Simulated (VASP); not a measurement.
## SiC (P6_3mc): a series in uniaxial stress along [0001]

Strain engineering needs slopes: what does uniaxial stress along [0001] do to the lattice and the band edges of SiC?

Main program and level: VASP 6.6.1; LDA; plane waves and PAW (Si, C), in the first sound run; inputs show where later runs differ.

## 1. Starting point

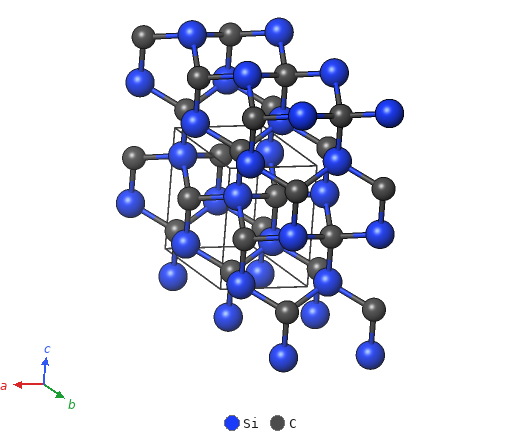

The starting structure, seen from a free direction (silicon blue, carbon dark grey). 2×3×2 cells are drawn. Some periodic images of atoms are drawn too.

Coordinates:

```cif
data_structure
_symmetry_space_group_name_H-M 'P6_3mc'
_symmetry_Int_Tables_number 186
_cell_length_a 3.0576
_cell_length_b 3.0576
_cell_length_c 5.0183
_cell_angle_alpha 90.000
_cell_angle_beta 90.000
_cell_angle_gamma 120.000
_cell_volume 40.63
loop_
_atom_site_label
_atom_site_type_symbol
_atom_site_symmetry_multiplicity
_atom_site_Wyckoff_symbol
_atom_site_fract_x
_atom_site_fract_y
_atom_site_fract_z
_atom_site_occupancy
Si1 Si 2 b 0.33333 0.66667 0.00059 1
C1 C 2 b 0.33333 0.66667 0.37641 1
```

## 2. Relax the crystal, LDA

The series starts from the cell that this level prefers, so that zero strain is near zero stress.

Level: LDA; plane waves and PAW (Si, C).

Input file INCAR:

```
SYSTEM = SiC
PREC = Accurate
ENCUT = 600
EDIFF = 1E-07
NELM = 120
ISMEAR = 0
SIGMA = 0.02
LREAL = .FALSE.
ALGO = Normal
GGA = CA
NBANDS = 14
LASPH = .TRUE.
LORBIT = 11
LWAVE = .FALSE.
LCHARG = .FALSE.
KPAR = 16
IBRION = 2
NSW = 40
ISIF = 3
EDIFFG = -0.005
POTIM = 0.4
```

Input file POSCAR:

```
SiC
1.0
    3.0575921484      0.0000000000      0.0000000000
   -1.5287960742      2.6479524749      0.0000000000
    0.0000000000      0.0000000000      5.0182537258
Si C
2 2
Direct
    0.3333333333      0.6666666667      0.0005933873
    0.6666666667      0.3333333333      0.5005933873
    0.3333333333      0.6666666667      0.3764066127
    0.6666666667      0.3333333333      0.8764066127
```

Input file KPOINTS:

```
Automatic mesh
0
Gamma
11 11 6
0 0 0
```

The projector-augmented-wave data sets are Si and C (LDA family, release 64).

On the command line:

```bash
> mpirun -np 16 vasp_std
```

What it wrote:

```text
[banner, memory and clock lines left out]
running   16 mpi-ranks, on    1 nodes
[...]
|                                                                             |
|           W    W    AA    RRRRR   N    N  II  N    N   GGGG   !!!           |
|           W    W   A  A   R    R  NN   N  II  NN   N  G    G  !!!           |
|           W    W  A    A  R    R  N N  N  II  N N  N  G       !!!           |
|           W WW W  AAAAAA  RRRRR   N  N N  II  N  N N  G  GGG   !            |
|           WW  WW  A    A  R   R   N   NN  II  N   NN  G    G                |
|           W    W  A    A  R    R  N    N  II  N    N   GGGG   !!!           |
|                                                                             |
|     For optimal performance we recommend to set                             |
|       NCORE = 2 up to number-of-cores-per-socket                            |
|     NCORE specifies how many cores store one orbital (NPAR=cpu/NCORE).      |
|     This setting can greatly improve the performance of VASP for DFT.       |
[...]
|     Unfortunately you need to use the default for GW and RPA                |
|     calculations (for HF NCORE is supported but not extensively tested      |
|     yet).                                                                   |
|                                                                             |

 LDA part: xc-table for (Slater(with rela. corr.)+CA(PZ))
 , standard interpolation
 POSCAR, INCAR and KPOINTS ok, starting setup
[...]
entering main loop
       N       E                     dE             d eps       ncg     rms          rms(c)
DAV:   1     0.303779419725E+02    0.30378E+02   -0.80120E+03  1792   0.115E+03
DAV:   2    -0.344773241675E+02   -0.64855E+02   -0.58934E+02  2460   0.181E+02
DAV:   3    -0.374463577675E+02   -0.29690E+01   -0.29524E+01  2500   0.370E+01
DAV:   4    -0.374762122197E+02   -0.29854E-01   -0.29847E-01  2008   0.445E+00
[...]
DAV:  12    -0.332802376457E+02    0.11915E-05   -0.29150E-06  2266   0.107E-02    0.659E-03
DAV:  13    -0.332802373068E+02    0.33882E-06   -0.12694E-06  2356   0.666E-03    0.140E-03
DAV:  14    -0.332802373117E+02   -0.48783E-08   -0.52500E-08  1244   0.186E-03
   1 F= -.33280237E+02 E0= -.33280237E+02  d E =-.332802E+02
[...]
reached required accuracy - stopping structural energy minimisation
```

It took 2.2 s on 16 MPI ranks of Intel Xeon 6975P-C (Granite Rapids), shared host; peak memory 2.7 GiB; 24 s of CPU time.

Lines that name or quote the potential files are left out of all logs, and their timing lines are given in words.

From OUTCAR (step 2):

```text
  Total       -0.0080484     -0.0080484     -0.0117522      0.0000000      0.0000000     -0.0000000
  in kB       -0.3173802     -0.3173802     -0.4634344      0.0000000      0.0000000     -0.0000000
  external PRESSURE =      -0.3660649 kB  Pullay stress =       0.0000000 kB

 POSITION                                       TOTAL-FORCE (eV/Angst)
 -----------------------------------------------------------------------------------
     -0.00000      1.76530      0.00298         0.000000     -0.000000      0.001096
      1.52880      0.88265      2.51210        -0.000000      0.000000      0.001096
     -0.00000      1.76530      1.88890        -0.000000     -0.000000     -0.001096
      1.52880      0.88265      4.39803         0.000000      0.000000     -0.001096
 -----------------------------------------------------------------------------------
    total drift:                               -0.000000      0.000000     -0.000054

  FREE ENERGIE OF THE ION-ELECTRON SYSTEM (eV)
  ---------------------------------------------------
  free  energy   TOTEN  =       -33.2802373117 eV

  energy  without entropy=      -33.2802373117  energy(sigma->0) =      -33.28023731

 reached required accuracy - stopping structural energy minimisation

[... 3 further parts left out ...]
[key lines of the parts left out:]
E-fermi :   8.5442
```

Read from the output:

```
energy(sigma→0) of the program : -33.2802 eV
stress, compression positive   : xx, yy, zz -0.03, -0.03, -0.05 GPa
volume                         : 40.630 Å³
ionic steps                    : 1
```

## 3. Strain across the axis, LDA

One member in full: the axis is strained by -1 %, and the two directions across it are strained alike until their mean stress is under 0.012 GPa or five steps are spent.

This step took 3 runs, each at a new trial strain with the atoms of the one before; the last is shown.

Level: LDA; plane waves and PAW (Si, C).

INCAR, as its differences from that of step 2:

```diff
@@ -15,7 +15,7 @@
 LCHARG = .FALSE.
-KPAR = 16
-IBRION = 2
-NSW = 40
-ISIF = 3
-EDIFFG = -0.005
-POTIM = 0.4
+KPAR = 4
+IBRION = 1
+NSW = 25
+ISIF = 2
+EDIFFG = -0.004
+POTIM = 0.3
```

Input file POSCAR:

```
SiC
1.0
    3.0603629830      0.0000000000      0.0000000000
   -1.5301814920      2.6503520880      0.0000000000
    0.0000000000      0.0000000000      4.9680711890
Si C
2 2
Direct
    0.3333333333      0.6666666667      0.9999746693
    0.6666666667      0.3333333333      0.4999746693
    0.3333333333      0.6666666667      0.3770253307
    0.6666666667      0.3333333333      0.8770253307
```

KPOINTS is that of step 2.

On the command line:

```bash
> mpirun -np 4 vasp_std
```

What it wrote:

```text
[banner, memory and clock lines left out]
running    4 mpi-ranks, on    1 nodes
[...]
LDA part: xc-table for (Slater(with rela. corr.)+CA(PZ))
 , standard interpolation
 POSCAR, INCAR and KPOINTS ok, starting setup
[...]
entering main loop
       N       E                     dE             d eps       ncg     rms          rms(c)
DAV:   1     0.309818706395E+02    0.30982E+02   -0.79578E+03  1792   0.114E+03
DAV:   2    -0.344380472023E+02   -0.65420E+02   -0.59702E+02  2550   0.183E+02
DAV:   3    -0.374946086014E+02   -0.30566E+01   -0.30386E+01  2458   0.371E+01
DAV:   4    -0.375244723245E+02   -0.29864E-01   -0.29852E-01  2062   0.447E+00
[...]
DAV:  12    -0.332727974635E+02    0.11850E-05   -0.29497E-06  2266   0.107E-02    0.628E-03
DAV:  13    -0.332727971350E+02    0.32846E-06   -0.12103E-06  2362   0.650E-03    0.138E-03
DAV:  14    -0.332727971404E+02   -0.53490E-08   -0.49555E-08  1256   0.181E-03
   1 F= -.33272797E+02 E0= -.33272797E+02  d E =-.332728E+02
 BRION: g(F)=  0.120E-05 g(S)=  0.000E+00
 reached required accuracy - stopping structural energy minimisation
```

Wall time 4.5 s (4 MPI ranks); peak memory 0.58 GiB; 14 s of CPU time.

Parts of OUTCAR (step 3):

```text
  Total       -0.0010915     -0.0010915      1.4083099      0.0000000      0.0000000      0.0000000
  in kB       -0.0433982     -0.0433982     55.9943867      0.0000000      0.0000000      0.0000000
  external PRESSURE =      18.6358634 kB  Pullay stress =       0.0000000 kB

 POSITION                                       TOTAL-FORCE (eV/Angst)
 -----------------------------------------------------------------------------------
     -0.00000      1.76690      4.96795         0.000000      0.000000     -0.003224
      1.53018      0.88345      2.48391         0.000000     -0.000000     -0.003224
     -0.00000      1.76690      1.87309         0.000000      0.000000      0.003224
      1.53018      0.88345      4.35712        -0.000000     -0.000000      0.003224
 -----------------------------------------------------------------------------------
    total drift:                               -0.000000      0.000000     -0.000185

  FREE ENERGIE OF THE ION-ELECTRON SYSTEM (eV)
  ---------------------------------------------------
  free  energy   TOTEN  =       -33.2727971404 eV

  energy  without entropy=      -33.2727971404  energy(sigma->0) =      -33.27279714

[... 2 parts as in an earlier step ...]

[... 2 further parts left out ...]
[key lines of the parts left out:]
E-fermi :   8.5885
```

This run gave:

| Property | Result |
| --- | --- |
| energy(sigma→0) of the program | -33.2728 eV |
| stress, compression positive | xx, yy, zz 0.00, 0.00, 5.60 GPa |
| ionic steps | 1 |

## 4. Band edges, TB-mBJ with spin-orbit coupling

Short lines in KPOINTS_OPT sample the zone centre along and across the axis, for masses, and the other valleys.

Level: TB-mBJ, spin-orbit coupling; plane waves and PAW (Si, C).

Input file INCAR:

```
SYSTEM = SiC
PREC = Accurate
ENCUT = 600
EDIFF = 1E-06
NELM = 150
ISMEAR = 0
SIGMA = 0.02
LREAL = .FALSE.
ALGO = Normal
METAGGA = MBJ
LASPH = .TRUE.
LNONCOLLINEAR = .TRUE.
MAGMOM = 0 0 0 0 0 0 0 0 0 0 0 0
NBANDS = 26
GGA_COMPAT = .FALSE.
LSORBIT = .TRUE.
LWAVE = .FALSE.
LCHARG = .FALSE.
KPAR = 4
```

POSCAR is that of step 3.

Input file KPOINTS:

```
Automatic mesh
0
Gamma
9 9 5
0 0 0
```

Input file KPOINTS_OPT:

```
Line mode
6
Line-mode
Reciprocal
  0.00000000   0.00000000   0.00000000
  0.00000000   0.00000000   0.03953465

  0.00000000   0.00000000   0.00000000
 -0.02435359   0.01217680   0.00000000

  0.50000000   0.00000000   0.00000000
  0.50000000   0.00000000   0.50000000

  0.33333333   0.33333333   0.00000000
  0.33333333   0.33333333   0.50000000
```

On the command line:

```bash
> mpirun -np 4 vasp_ncl
```

What it wrote:

```text
[banner, memory and clock lines left out]
running    4 mpi-ranks, on    1 nodes
[...]
|                                                                             |
|               ----> ADVICE to this user running VASP <----                  |
|                                                                             |
|     You enforced a specific xc type in the INCAR file but a different       |
|     [... a line on the potential file left out ...]
|     I HOPE YOU KNOW WHAT YOU ARE DOING!                                     |
|                                                                             |

 LDA part: xc-table for (None), standard interpolation
 POSCAR, INCAR and KPOINTS ok, starting setup
[...]
entering main loop
       N       E                     dE             d eps       ncg     rms          rms(c)
DAV:   1     0.335632347989E+02    0.33563E+02   -0.79494E+03  3120   0.125E+03
DAV:   2    -0.400052554916E+02   -0.73568E+02   -0.68208E+02  4104   0.210E+02
DAV:   3    -0.438167340379E+02   -0.38115E+01   -0.37860E+01  4224   0.432E+01
DAV:   4    -0.438606518465E+02   -0.43918E-01   -0.43874E-01  3902   0.545E+00
[...]
DAV:  31    -0.347621825646E+02    0.41204E-05   -0.61463E-11  1646   0.789E-05    0.923E-06
DAV:  32    -0.347621850131E+02   -0.24484E-05   -0.10504E-11  1638   0.337E-05    0.171E-06
DAV:  33    -0.347621854227E+02   -0.40965E-06    0.17658E-13  1636   0.796E-06
   1 F= -.34762185E+02 E0= -.34762185E+02  d E =-.370322E-28  mag=     0.0000    -0.0000    -0.0000
 Start KPOINTS_OPT (optional k-point list driver)
k-point batch [1-24\24]
       N       E                     dE             ncg
DAV:   1     0.300962332495E+04   -0.58090E+04     1248
DAV:   2     0.126293687570E+04   -0.17467E+04     1686
DAV:   3     0.118170868596E+04   -0.81228E+02     1678
DAV:   4     0.118082574349E+04   -0.88294E+00     1560
DAV:   5     0.118081004134E+04   -0.15702E-01     1532
DAV:   6     0.118080958506E+04   -0.45628E-03     1520
DAV:   7     0.118080956800E+04   -0.17057E-04     1400
DAV:   8     0.118080956728E+04   -0.72139E-06     1184
```

It took 78 s on 4 MPI ranks; peak memory 1.6 GiB.

OUTCAR, selected parts (step 4):

```text
  LATTYP: Found a hexagonal cell.
 ALAT       =     3.0603629830
 C/A-ratio  =     1.6233601101

 Subroutine GETGRP returns: Found 12 space group operations
 (whereof  6 operations were pure point group operations)

The static configuration has the point symmetry C_3v.
 The point group associated with its full space group is C_6v.

 Found     60 irreducible k-points:

   k-points           NKPTS =     60   k-points in BZ     NKDIM =     60   number of bands    NBANDS=     26

   dimension x,y,z NGX =    24 NGY =   24 NGZ =   40
   dimension x,y,z NGXF=    48 NGYF=   48 NGZF=   80

   ENCUT  =  600.0 eV  44.10 Ry    6.64 a.u.   6.11  6.11  9.92*2*pi/ulx,y,z

   NELECT =      16.0000    total number of electrons

 E-fermi :   8.6358

 k-point     1 :       0.0000    0.0000    0.0000
  band No.  band energies     occupation
    ...
     12       8.4662      1.00000
     13       8.4822      1.00000
     14       8.4822      1.00000
     15       8.4875      1.00000
     16       8.4875      1.00000
     17      14.1431      0.00000
     18      14.1431      0.00000
     19      15.9353      0.00000
     20      15.9353      0.00000
     21      15.9633      0.00000
    ...

 k-point     2 :       0.1111    0.0000    0.0000
  band No.  band energies     occupation
    ...
     12       7.7107      1.00000
     13       8.3036      1.00000
     14       8.3097      1.00000
     15       8.3492      1.00000
     16       8.3497      1.00000
     17      14.6097      0.00000
     18      14.6130      0.00000
     19      15.7451      0.00000
     20      15.7546      0.00000
     21      16.4299      0.00000
    ...

  Total       23.4080882     23.4080882     25.0177633     -0.0000000     -0.0000000      0.0000000
  in kB      930.7053378    930.7053377    994.7060049     -0.0000002     -0.0000000      0.0000000
  external PRESSURE =     952.0388935 kB  Pullay stress =       0.0000000 kB

 POSITION                                       TOTAL-FORCE (eV/Angst)
 -----------------------------------------------------------------------------------
     -0.00000      1.76690      4.96795         0.000000      0.000000      0.105568
      1.53018      0.88345      2.48391        -0.000000     -0.000000      0.105568
     -0.00000      1.76690      1.87309         0.000000     -0.000000     -0.105568
      1.53018      0.88345      4.35712         0.000000      0.000000     -0.105568
 -----------------------------------------------------------------------------------
    total drift:                               -0.000000      0.000000      0.355937

  FREE ENERGIE OF THE ION-ELECTRON SYSTEM (eV)
  ---------------------------------------------------
  free  energy   TOTEN  =       -34.7621854227 eV

  energy  without entropy=      -34.7621854227  energy(sigma->0) =      -34.76218542

 Spin-Orbit-Coupling matrix elements
 Ion:    1  E_soc:     -0.0002806
 Ion:    2  E_soc:     -0.0002806
 Ion:    3  E_soc:     -0.0000144
 Ion:    4  E_soc:     -0.0000144

[... 1 part as in an earlier step ...]

[... 7 further parts left out ...]
```

## 5. Band edges, r2SCAN

Short lines in KPOINTS_OPT sample the zone centre along and across the axis, for masses, and the other valleys.

Level: r2SCAN; plane waves and PAW (Si, C).

Input file INCAR:

```
SYSTEM = SiC
PREC = Accurate
ENCUT = 600
EDIFF = 1E-06
NELM = 100
ISMEAR = 0
SIGMA = 0.02
LREAL = .FALSE.
ALGO = Normal
METAGGA = R2SCAN
LASPH = .TRUE.
NBANDS = 13
LWAVE = .FALSE.
LCHARG = .FALSE.
KPAR = 4
```

POSCAR is that of step 4.

KPOINTS is that of step 4.

KPOINTS_OPT is that of step 4.

On the command line:

```bash
> mpirun -np 4 vasp_std
```

What it wrote:

```text
[banner, memory and clock lines left out]
running    4 mpi-ranks, on    1 nodes
[...]
[... a notice as in an earlier step ...]

 LDA part: xc-table for (None), standard interpolation
 POSCAR, INCAR and KPOINTS ok, starting setup
[...]
entering main loop
       N       E                     dE             d eps       ncg     rms          rms(c)
DAV:   1    -0.492804479150E+02   -0.49280E+02   -0.83848E+03   936   0.128E+03
DAV:   2    -0.121767965433E+03   -0.72488E+02   -0.65447E+02  1330   0.200E+02
DAV:   3    -0.125065966780E+03   -0.32980E+01   -0.32751E+01  1276   0.411E+01
DAV:   4    -0.125100699023E+03   -0.34732E-01   -0.34720E-01  1121   0.510E+00
[...]
DAV:  10    -0.118810336654E+03   -0.81014E-04   -0.14226E-04  1146   0.983E-02    0.363E-02
DAV:  11    -0.118810343930E+03   -0.72762E-05   -0.23695E-05  1206   0.462E-02    0.822E-03
DAV:  12    -0.118810344376E+03   -0.44595E-06   -0.12216E-06   885   0.101E-02
   1 F= -.11881034E+03 E0= -.11881034E+03  d E =-.362236E-19
 Start KPOINTS_OPT (optional k-point list driver)
k-point batch [1-24\24]
       N       E                     dE             ncg
DAV:   1     0.306561516471E+04   -0.63535E+04      624
DAV:   2     0.132156152243E+04   -0.17441E+04      903
DAV:   3     0.124772990417E+04   -0.73832E+02      824
DAV:   4     0.124693063834E+04   -0.79927E+00      779
DAV:   5     0.124691406265E+04   -0.16576E-01      829
DAV:   6     0.124691347081E+04   -0.59184E-03      815
DAV:   7     0.124691344971E+04   -0.21100E-04      745
DAV:   8     0.124691344874E+04   -0.97271E-06      616
```

The job ended after 12 s (4 MPI ranks; peak memory 0.67 GiB).

Parts of OUTCAR (step 5):

```text
  Total        0.5909633      0.5909633      2.0917658     -0.0000000      0.0000000      0.0000000
  in kB       23.4966958     23.4966958     83.1685862     -0.0000000      0.0000000      0.0000000
  external PRESSURE =      43.3873259 kB  Pullay stress =       0.0000000 kB

 POSITION                                       TOTAL-FORCE (eV/Angst)
 -----------------------------------------------------------------------------------
     -0.00000      1.76690      4.96795         0.000000      0.000000      0.004379
      1.53018      0.88345      2.48391        -0.000000      0.000000      0.004379
     -0.00000      1.76690      1.87309        -0.000000      0.000000     -0.004379
      1.53018      0.88345      4.35712         0.000000     -0.000000     -0.004379
 -----------------------------------------------------------------------------------
    total drift:                               -0.000000      0.000000      0.000574

  FREE ENERGIE OF THE ION-ELECTRON SYSTEM (eV)
  ---------------------------------------------------
  free  energy   TOTEN  =      -118.8103443758 eV

  energy  without entropy=     -118.8103443758  energy(sigma->0) =     -118.81034438

[... 1 part as in an earlier step ...]

[... 2 further parts left out ...]
[key lines of the parts left out:]
E-fermi :   8.6770
```

Numbers from this step:

| Item | Value |
| --- | --- |
| energy(sigma→0) of the program | -118.8103 eV |
| stress, compression positive | xx, yy, zz 2.35, 2.35, 8.32 GPa |

The run ends at a pressure of 4.34 GPa, with forces up to 0.0044 eV/Å.

(Continued in part 2 of 2.)

[Lines on the potential files, build, host, timing and source positions are cut from VASP's logs without a mark.]

[Logs are printed without paths, hosts, clocks, repeated set-up lines and the standing remarks that a program may print on its own settings, such as how far it seeks lower states.]

[Hosts, paths, dates, database ids (printed as entryN), source tags and the programs' standing remarks are cut or masked in the printed files.]

[In band tables of VASP the shares of atoms and orbitals are scaled to a sum of 1 inside the atoms' spheres.]
